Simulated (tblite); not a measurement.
# Molecular dynamics, with input and output: Si$_{3}$PH$_{9}$ (part 1 of 2)

Si$_{3}$PH$_{9}$, SMILES [SiH3]P([SiH3])[SiH3], computed with GFN2-xTB Langevin dynamics, gas phase (tblite 0.8.0).

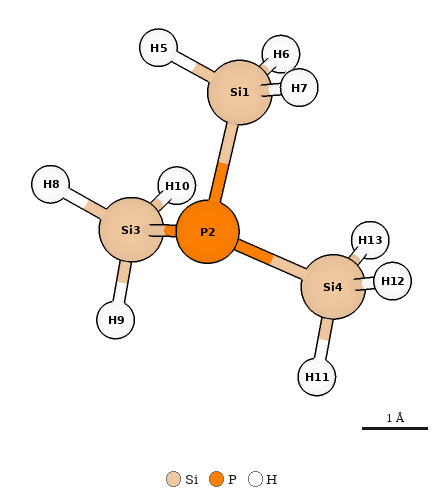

*The structure as given in the input (ball-and-stick view, seen at a tilt; atoms are numbered from 1 in the order of the input).*

**Input file**
```
{"job": {"kind": "md", "xc": "GFN2-xTB", "basis": "xTB", "temperature": 600, "steps": 2000, "every": 50}, "charge": 0, "multiplicity": 1}
Si    -0.671970     1.766937    -0.563951
P      0.240310    -0.233725    -0.887914
Si     1.928357    -0.220471     0.557566
Si    -1.219317    -1.583741     0.105421
H      0.297337     2.753134    -1.034811
H     -0.989084     2.022638     0.844507
H     -1.898580     1.803178    -1.356098
H      2.884772     0.775302     0.080291
H      2.504784    -1.562741     0.544657
H      1.505281     0.118891     1.919846
H     -0.630898    -2.920752     0.095202
H     -2.445502    -1.533709    -0.687051
H     -1.509878    -1.184454     1.486015
```

The first line tells a small driver script what to run in tblite; the rest is the geometry in Å.

Launched with:
```bash
OMP_NUM_THREADS=1 python <driver script> task.json out
```

**What the program printed**
```
t/fs     T/K      E/eV
    0.0   500.1   -334.95675
   25.0   444.4   -334.56727
   50.0   286.9   -334.02799
   75.0   550.5   -333.96370
  100.0   557.6   -334.36713
  125.0   586.8   -334.06088
  150.0   909.4   -333.73202
  175.0   900.6   -333.72054
  200.0   799.6   -333.42378
  225.0  1314.1   -333.44725
  250.0  1089.3   -333.23680
  275.0   932.0   -333.16428
  300.0   678.8   -332.78837
  325.0  1039.5   -333.94606
  350.0   809.9   -333.82229
  375.0   962.7   -333.64388
  400.0   833.1   -333.27005
  425.0   838.9   -333.41480
  450.0   839.0   -333.24353
  475.0  1080.3   -333.63293
  500.0  1065.6   -333.91222
  525.0   864.3   -333.54640
  550.0   768.1   -333.67343
  575.0   806.7   -333.34764
  600.0   872.6   -332.94024
  625.0   895.4   -333.75988
  650.0   832.4   -333.93073
  675.0   502.1   -333.55067
  700.0  1017.1   -333.88612
  725.0   823.5   -333.58668
  750.0  1007.0   -333.42608
  775.0  1043.0   -333.78472
  800.0   952.5   -333.85916
  825.0  1219.7   -334.17523
  850.0   632.2   -333.76721
  875.0   603.2   -333.40102
  900.0   687.8   -333.72089
  925.0  1288.7   -334.32954
  950.0   949.3   -334.36043
  975.0   680.5   -333.77036
 1000.0   588.2   -333.18935
```

**Trajectory as extended XYZ (Å, eV, eV/Å), 35 of the 41 frames kept, from step=0 to step=40**
```
13
Properties=species:S:1:pos:R:3:forces:R:3 step=0 time_fs=0.0 energy=-334.95675 temperature=500.1
Si   -0.6720    1.7669   -0.5640    0.0005   0.0001   0.0045
P     0.2403   -0.2337   -0.8879    0.0016  -0.0005  -0.0052
Si    1.9284   -0.2205    0.5576    0.0047  -0.0001   0.0068
Si   -1.2193   -1.5837    0.1054   -0.0023   0.0014   0.0029
H     0.2973    2.7531   -1.0348   -0.0007   0.0000   0.0001
H    -0.9891    2.0226    0.8445    0.0006   0.0010  -0.0019
H    -1.8986    1.8032   -1.3561   -0.0022   0.0010  -0.0018
H     2.8848    0.7753    0.0803   -0.0015  -0.0010  -0.0005
H     2.5048   -1.5627    0.5447   -0.0009   0.0014  -0.0006
H     1.5053    0.1189    1.9198    0.0004  -0.0006  -0.0030
H    -0.6309   -2.9208    0.0952   -0.0011   0.0009   0.0004
H    -2.4455   -1.5337   -0.6871    0.0009  -0.0011   0.0010
H    -1.5099   -1.1845    1.4860    0.0000  -0.0025  -0.0025
13
Properties=species:S:1:pos:R:3:forces:R:3 step=1 time_fs=25.0 energy=-334.56727 temperature=444.4
Si   -0.6589    1.6906   -0.6017   -0.2863   1.2089   1.8104
P     0.2917   -0.2478   -0.8868    0.0452  -0.5787  -0.1548
Si    1.9204   -0.1760    0.5952    0.9067   0.0366   0.0333
Si   -1.2714   -1.5452    0.0877    0.7245   0.7197   0.5576
H     0.1475    2.8893   -0.9423   -0.0553  -0.4921   0.0026
H    -0.9631    1.8071    0.9570    0.2168  -0.0002  -1.2890
H    -1.9394    1.7860   -1.2648   -0.2321  -0.1014  -0.2423
H     2.8484    0.9625    0.3317   -0.4223  -0.3513  -0.0575
H     2.5436   -1.4617    0.2974    0.2146  -0.0815  -0.0563
H     1.7738   -0.2255    2.0481   -0.3936   0.1521   0.0707
H    -1.0975   -2.9273   -0.2230    0.1525  -0.5763  -0.1969
H    -2.4353   -0.9379   -0.4469   -0.9716   0.1635  -0.4189
H    -1.3284   -1.3284    1.5413    0.1009  -0.0995  -0.0588
13
Properties=species:S:1:pos:R:3:forces:R:3 step=2 time_fs=50.0 energy=-334.02799 temperature=286.9
Si   -0.6817    1.7081   -0.5789    0.1436  -0.9572  -3.4687
P     0.3116   -0.2636   -0.8777   -0.9831  -0.4309   0.2473
Si    1.9668   -0.2553    0.5965    0.5464  -1.1847  -0.9021
Si   -1.3045   -1.4670    0.1096   -0.2075  -1.1758  -0.6364
H     0.3857    2.4898   -1.1353    0.3750   0.6710  -0.0518
H    -1.0795    2.1540    0.6514   -0.7917   0.6541   2.2221
H    -1.7673    1.7337   -1.6851    0.6352  -0.0725   1.0450
H     2.4581    1.0138    0.2699    0.9476   1.4674  -0.3129
H     3.1070   -1.2416    0.1926   -1.1948   0.5939   0.6238
H     1.2949    0.0428    1.8263   -0.0358  -0.4470   0.9523
H    -1.1875   -2.7136   -0.7223    0.0322   0.2711   0.5236
H    -2.7266   -1.1155   -0.1932    0.5889   0.2946   0.2952
H    -1.1159   -1.8141    1.5574   -0.0561   0.3158  -0.5374
13
Properties=species:S:1:pos:R:3:forces:R:3 step=4 time_fs=100.0 energy=-334.36713 temperature=557.6
Si   -0.6529    1.7533   -0.5387    0.4937  -0.2955   0.7735
P     0.3126   -0.2707   -0.8508   -1.3461   0.2526   0.3378
Si    2.0592   -0.3833    0.5021   -0.8076  -2.7414  -1.5024
Si   -1.4293   -1.3695    0.1071    0.3332   0.3892  -0.7844
H     0.4910    2.6493   -0.4167    0.0144   0.2101  -0.2091
H    -1.3383    1.8976    0.7862    0.0945  -0.1327  -0.4748
H    -1.5658    1.9842   -1.6362   -0.0944   0.0594  -0.1489
H     2.8032    0.7287    0.2590    1.6434   2.3665  -0.7189
H     2.6852   -1.5799   -0.2232   -0.2022   0.6396   0.8738
H     1.8957   -0.3395    1.8958   -0.3566  -0.3859   1.3807
H    -1.6892   -2.5730   -0.6180    0.0285  -0.6094  -0.5709
H    -2.6584   -0.6034    0.0034   -0.1033   0.2928   0.0177
H    -1.2816   -1.8305    1.4410    0.3025  -0.0453   1.0259
13
Properties=species:S:1:pos:R:3:forces:R:3 step=5 time_fs=125.0 energy=-334.06088 temperature=586.8
Si   -0.4400    1.7597   -0.4445   -1.4248   0.7787  -0.5124
P     0.1861   -0.2762   -0.8209    1.0408  -0.5612  -0.0575
Si    2.0253   -0.4112    0.4369    0.7880   0.6196   0.2415
Si   -1.5023   -1.3562    0.0725    0.3694  -1.3338  -0.6481
H     0.6081    2.7148   -0.6376    0.5818   0.2930   0.2550
H    -1.3560    2.1299    0.7164    0.6112  -0.3205  -0.6027
H    -1.1528    1.8396   -1.7592   -0.2081   0.2751   0.5408
H     2.7657    0.9062   -0.0373   -0.5958  -1.1785   0.6365
H     2.9813   -1.5628    0.2473   -0.6508   0.4847  -0.1093
H     1.6240   -0.4793    1.9060    0.2607   0.1875  -0.7334
H    -1.6820   -2.4921   -1.0275    0.1231   0.7511   1.3003
H    -2.6622   -0.4949   -0.1732   -0.0137  -0.0738   0.4571
H    -0.8974   -1.7351    1.4313   -0.8817   0.0780  -0.7679
13
Properties=species:S:1:pos:R:3:forces:R:3 step=6 time_fs=150.0 energy=-333.73202 temperature=909.4
Si   -0.2818    1.8905   -0.4265   -0.3186  -0.3472   1.1018
P     0.1808   -0.2949   -0.8805   -0.7901   0.2419  -0.6067
Si    1.9694   -0.4679    0.3976   -0.5986   3.4493   1.4793
Si   -1.6005   -1.4080    0.0586    0.5604   2.0297   2.3357
H     0.9831    2.5918   -0.1002   -0.2540   0.0111  -0.6514
H    -0.6778    1.6049    0.9927   -0.3410   0.4387  -0.4053
H    -1.3854    2.6040   -1.2013    0.8873  -0.6007   0.3680
H     2.9107    0.7676    0.2532   -0.7063  -0.9553  -0.2467
H     2.6294   -1.6285    0.1571    1.3204  -2.4429  -0.6104
H     1.6471   -0.3139    1.8447   -0.0420  -0.2438  -0.3303
H    -1.9264   -2.5655   -0.6675   -0.3941  -0.7179  -0.7774
H    -2.5602   -0.4404    0.7686   -0.0253  -0.1550  -1.4330
H    -1.2983   -1.7723    1.4627    0.7017  -0.7080  -0.2236
13
Properties=species:S:1:pos:R:3:forces:R:3 step=7 time_fs=175.0 energy=-333.72054 temperature=900.6
Si   -0.2354    1.8752   -0.3310    0.0448  -1.5726   0.2708
P     0.1064   -0.2345   -1.0045   -0.2345   0.0759   1.6253
Si    1.9410   -0.4825    0.4409   -1.7959  -2.4721  -1.0188
Si   -1.5487   -1.4027    0.1413    0.1309  -0.1445  -1.8884
H     1.1044    2.2620   -0.5210    1.2975   0.6804   0.3133
H    -0.8961    1.8895    0.9495    0.0278   0.0716   0.5458
H    -0.9058    2.8060   -1.1142   -1.1868   0.9440  -1.2044
H     3.0000    0.3293    0.0240    0.9627   1.0911  -0.1170
H     2.2197   -1.8006   -0.3048    0.1556   0.5500   0.9461
H     1.6935   -0.6940    1.9098    0.1215   0.2677  -0.6946
H    -2.1115   -2.2859   -0.9574    0.3361   0.1975   0.5519
H    -2.7247   -0.4405    0.1561    0.6971  -0.4102   0.6969
H    -0.8369   -2.3782    1.0409   -0.5569   0.7212  -0.0269
13
Properties=species:S:1:pos:R:3:forces:R:3 step=8 time_fs=200.0 energy=-333.42378 temperature=799.6
Si   -0.2100    1.9091   -0.2876   -0.5107   2.0900   0.0394
P     0.0626   -0.1549   -0.9230    1.0285  -0.4714  -0.8436
Si    1.8111   -0.6768    0.3133    1.9773   2.0143   0.9071
Si   -1.4186   -1.3799    0.0792   -1.0918  -0.7891   1.2300
H     0.9298    2.9384   -0.1904   -0.5234  -0.9520  -0.4139
H    -0.7096    2.1076    1.1422   -0.0899  -0.3279  -0.8522
H    -1.1236    2.2968   -1.5215    0.6451  -0.0649   1.2768
H     2.8021    0.6041    0.0542   -0.7220  -1.4378  -0.2369
H     2.6481   -1.9068    0.4782   -0.7225   0.4087  -0.4160
H     1.5194   -0.1243    1.6614   -0.2118  -0.6036   0.0105
H    -1.9521   -2.2680   -1.1516    0.3635   0.7887   1.5098
H    -2.3549   -0.5257    1.0036    0.3852  -0.6202  -1.1181
H    -0.6761   -2.0312    1.2892   -0.5274  -0.0348  -1.0929
13
Properties=species:S:1:pos:R:3:forces:R:3 step=9 time_fs=225.0 energy=-333.44725 temperature=1314.1
Si   -0.2656    2.0498   -0.3411    0.3464  -0.5527  -2.3480
P     0.0746   -0.0848   -0.8820   -0.6143  -0.6460   0.5424
Si    1.8595   -0.7395    0.2885   -2.2667  -2.3254  -1.1876
Si   -1.3672   -1.4318    0.2026   -2.0639  -0.1730  -2.1039
H     1.1132    2.3430   -0.6737    0.2270   0.7268   0.3371
H    -0.9231    2.0593    0.8724   -0.6382   0.2973   2.0277
H    -1.1898    2.7052   -1.2995    0.2983  -0.1916   0.1423
H     2.7573   -0.6387   -0.7484    2.0159   0.5969  -1.1450
H     1.5464   -2.2720    0.1145    0.3944   1.0732   0.6126
H     1.8239   -0.2939    1.6056    0.3235   0.5433   1.5146
H    -2.0051   -2.3873   -0.8236    0.5724   0.4985   0.0938
H    -2.7169   -0.6928    0.2905    1.0683  -0.1286   0.6717
H    -0.8654   -2.5427    0.9742    0.3369   0.2815   0.8424
13
Properties=species:S:1:pos:R:3:forces:R:3 step=11 time_fs=275.0 energy=-333.16428 temperature=932.0
Si   -0.1310    2.1073   -0.3401   -0.3230   0.0441  -1.6632
P     0.0154   -0.1097   -0.7318   -0.4555   0.4181  -1.3003
Si    1.8944   -0.8869    0.1006   -1.0044  -0.5593   0.9563
Si   -1.4891   -1.3528    0.1874    1.4787  -3.0122  -1.1220
H     1.2633    2.6721   -0.3094   -0.5797  -0.2565  -0.3687
H    -0.5962    2.3215    0.9676   -0.6006   0.2547   1.3231
H    -1.2565    2.6600   -1.3537    1.3438  -0.5593   0.9441
H     2.4608   -0.8165   -1.1702    1.4547  -0.1323  -1.1395
H     1.8893   -2.2069    0.7795   -0.0546   0.4324  -0.2883
H     1.9720    0.1961    1.0198    0.9136   0.4653   0.7965
H    -1.9251   -2.8891   -0.2672    1.1337   1.2347   0.0870
H    -2.7403   -0.9675   -0.0275   -3.8557   1.9848  -0.5193
H    -1.0958   -1.5789    1.4840    0.5489  -0.3145   2.2944
13
Properties=species:S:1:pos:R:3:forces:R:3 step=12 time_fs=300.0 energy=-332.78837 temperature=678.8
Si   -0.0140    2.0242   -0.2381   -0.3142  -0.4047  -0.2677
P    -0.0192   -0.1300   -0.8782    0.2681   0.2738   1.2389
Si    1.9513   -0.8161    0.1050    0.9079  -0.9948  -0.6695
Si   -1.6644   -1.2984    0.2430   -2.2235   4.0982   1.1542
H     1.4110    2.1499   -0.5572    0.0501   0.5792   0.3685
H    -0.5110    2.4134    1.1680    0.4310  -0.2775  -1.1272
H    -0.7311    2.5589   -1.4236   -0.0042   0.2404   0.6140
H     2.8566   -1.7627   -0.7770   -0.6574   1.2051   0.2465
H     1.3422   -1.9161    0.7741   -0.3330  -0.6464   0.9588
H     2.9691   -0.1912    1.0505   -0.8758   0.0663  -0.6584
H    -1.1986   -2.3973   -0.3522    0.8578  -3.6696  -1.3122
H    -3.0192   -0.6512   -0.6969    1.3964  -0.7629   1.2741
H    -2.0327   -1.4314    1.8676    0.4968   0.2929  -1.8200
13
Properties=species:S:1:pos:R:3:forces:R:3 step=13 time_fs=325.0 energy=-333.94606 temperature=1039.5
Si    0.0859    1.9162   -0.1168   -1.2130   0.0594   1.5846
P     0.0093   -0.1129   -0.9561   -0.1943  -1.0942   0.6659
Si    1.8832   -0.8715    0.1057   -1.1208  -0.1668   0.6183
Si   -1.7205   -1.1977    0.1518    3.8794  -1.6311   1.9785
H     1.2693    2.6869   -0.1197    1.2974   0.2131  -0.1166
H    -0.2756    1.8571    1.3879    0.1033   0.0368  -0.9939
H    -0.7803    2.8221   -0.8297   -0.5856   0.0229  -0.2353
H     2.6315   -1.2601   -1.0367    0.6178  -0.5124  -0.5097
H     1.8010   -1.8151    1.2842   -0.1127   0.3518  -0.8105
H     2.4043    0.3505    0.6400    0.4915   0.4833   0.3272
H    -1.3397   -2.8258    0.3583   -0.2891   1.8564  -0.2848
H    -2.7702   -1.1278   -0.6716   -2.9695   0.2228  -2.3548
H    -2.0519   -0.7256    1.4877    0.0957   0.1580   0.1309
13
Properties=species:S:1:pos:R:3:forces:R:3 step=14 time_fs=350.0 energy=-333.82229 temperature=809.9
Si    0.0634    1.9050    0.0007   -2.2608  -1.0668   0.5392
P     0.0208   -0.2046   -0.9648    0.0768   1.9325  -1.1546
Si    1.8231   -0.8211    0.0517    0.2044  -1.9615  -0.3139
Si   -1.6146   -1.1417    0.0890   -3.2084   2.2106   0.0168
H     1.3251    2.5825   -0.2353    0.0027   0.0954  -0.1016
H    -0.1868    1.6187    1.5765    0.3520   0.4922  -1.5145
H    -1.2973    2.4313   -0.6036    1.3933  -0.1649   0.6026
H     2.6295   -1.6551   -0.9357   -0.4075   0.5173   0.7491
H     1.2041   -1.5496    1.1719    0.5759  -0.1883   0.0762
H     2.4262    0.3569    0.5380    0.8184   0.7800   0.3633
H    -1.1605   -2.2777    0.7134    0.6557  -1.9824   0.9451
H    -2.9822   -1.3796   -0.6956    1.5170   0.1803   0.4845
H    -2.0525   -0.0976    1.1688    0.2805  -0.8443  -0.6922
13
Properties=species:S:1:pos:R:3:forces:R:3 step=15 time_fs=375.0 energy=-333.64388 temperature=962.7
Si   -0.0973    1.7822    0.0389    1.3397   1.8344   0.1866
P     0.0807   -0.1028   -1.0096    0.0069  -1.2986   1.2306
Si    1.9051   -0.8618    0.0531    2.4238  -0.1819  -1.0035
Si   -1.6744   -1.0922    0.1411    2.3114  -2.2015  -0.9229
H     0.9534    2.5776   -0.6201    0.0674  -0.0119  -0.1766
H     0.3049    2.2236    1.4197   -0.6663  -0.7016  -0.2713
H    -1.2801    2.3542   -0.5508   -0.6290   0.1437   0.2430
H     2.7507   -1.8671   -0.8812   -1.1403   0.8023   0.7802
H     2.1027   -1.4070    1.4018   -0.6754  -0.1304  -0.0015
H     2.9667    0.2360    0.1621   -0.8045  -0.2976  -0.1957
H    -1.2226   -2.3159    1.0826   -0.5106   1.4149  -0.8653
H    -2.1586   -1.5636   -1.1418   -0.6439  -0.5124   0.0478
H    -2.5253   -0.1202    0.6434   -1.0791   1.1405   0.9486
13
Properties=species:S:1:pos:R:3:forces:R:3 step=16 time_fs=400.0 energy=-333.27005 temperature=833.1
Si   -0.1157    1.9180    0.0190   -1.3795   0.8012   0.5486
P     0.0646   -0.1339   -0.8894    0.0538   0.2156  -0.8614
Si    2.0766   -0.9474   -0.0060   -1.9583   2.2405  -0.1462
Si   -1.6925   -1.1381    0.0503   -0.6123   1.6540   2.2068
H     0.3833    3.1321   -0.7739    0.1886  -1.1169   0.4961
H     0.0728    1.6312    1.4624    0.7478   0.2646  -0.1650
H    -1.5188    2.4684    0.3177    0.4689  -0.5269  -0.6513
H     2.2670   -1.9910   -0.9747    0.5358  -0.2935   0.0256
H     1.2589   -1.1247    1.1828    0.7963  -0.6211   0.6353
H     2.6706    0.4669    0.0717    0.1905  -1.2912  -0.0871
H    -1.3337   -1.4052    1.5772   -0.2218  -0.0523  -1.3001
H    -2.4568   -2.2179   -0.5042    0.2449  -0.5221  -0.4221
H    -2.7965   -0.0386    0.2363    0.9456  -0.7519  -0.2792
13
Properties=species:S:1:pos:R:3:forces:R:3 step=18 time_fs=450.0 energy=-333.24353 temperature=839.0
Si   -0.3150    1.9400   -0.1089   -1.3615   3.5173   0.5360
P     0.2062   -0.0091   -0.6718   -0.5757  -2.8554  -0.9123
Si    2.1562   -1.1319    0.0324   -1.7695   2.1787  -0.2689
Si   -1.7329   -1.0903   -0.0577    0.0171  -0.5913   0.8623
H    -0.4709    3.2058   -0.9715    0.2759  -1.1501  -0.2284
H     0.5688    2.4974    0.8401    1.2190   0.2477   0.8319
H    -1.5434    2.1963    0.6617   -0.2978  -0.6193  -0.0773
H     1.8987   -2.1580   -0.9501    0.5280  -0.3805   0.1423
H     2.0025   -1.1369    1.4704    0.1828  -0.6435   0.3091
H     2.8260    0.1625   -0.1961    0.6618  -0.5596  -0.2100
H    -1.8564   -1.0836    1.5237    0.1284   0.0089  -1.3921
H    -1.5743   -2.4978   -0.5481    0.2049   0.4348   0.2706
H    -3.1187   -0.8232   -0.5843    0.7867   0.4123   0.1368
13
Properties=species:S:1:pos:R:3:forces:R:3 step=19 time_fs=475.0 energy=-333.63293 temperature=1080.3
Si   -0.3733    2.0901    0.0147    0.7353  -0.9713  -1.2786
P     0.2030   -0.1020   -0.7459    0.8509   0.8439   0.1401
Si    2.0998   -1.0843    0.0797   -0.1154  -1.0666   0.6425
Si   -1.6421   -1.1381   -0.1442   -0.2283   0.7838   1.8832
H    -0.8564    2.6200   -1.3712    0.5907  -0.0789   1.1596
H     0.9951    2.6991    0.5658   -1.5843  -0.4687  -0.4373
H    -1.6646    1.8249    0.7078    0.6477   0.3905   0.2101
H     2.2220   -2.4658   -0.4984   -0.0916   0.5997  -0.3056
H     1.7446   -1.6008    1.4556    0.2656   0.6392  -0.2711
H     3.5218   -0.5374    0.0179   -1.1429   0.0578  -0.0175
H    -2.0234   -0.8497    1.3536    0.4982  -0.5099  -0.8802
H    -1.9289   -2.5073   -0.4511    0.1661  -0.3898  -0.2048
H    -2.5401   -0.1637   -0.6936   -0.5920   0.1703  -0.6404
13
Properties=species:S:1:pos:R:3:forces:R:3 step=20 time_fs=500.0 energy=-333.91222 temperature=1065.6
Si   -0.2924    2.0271    0.0987   -0.3068  -0.7969  -0.8205
P     0.2583   -0.1218   -0.8789   -1.4386   1.5350   0.3757
Si    1.9344   -1.0782    0.1288    0.2199  -0.7444   0.9306
Si   -1.6128   -1.0899   -0.1382    0.0168  -1.2631  -0.3671
H    -1.2021    2.6908   -0.8845    0.1753  -0.4187   0.2450
H     0.6556    3.1290    0.3400    0.1804  -0.5093   0.1632
H    -1.0833    1.5589    1.2541    0.2178   0.3613   0.0011
H     2.3992   -1.8541   -1.0454    0.0830  -0.1505   0.6137
H     1.9089   -1.7315    1.5927   -0.1124   0.4724  -1.5395
H     2.6663    0.1487    0.2415    0.7960   0.3757   0.2446
H    -1.6287   -1.2293    1.4077   -0.1107   0.0720  -1.2111
H    -1.6738   -2.4566   -0.9213    0.1547   0.9687   0.9433
H    -2.7312   -0.3838   -0.7874    0.1246   0.0979   0.4213
```

The tblite run behind this (13 atoms in its input) took 44 s of wall time on one thread (processor not recorded).
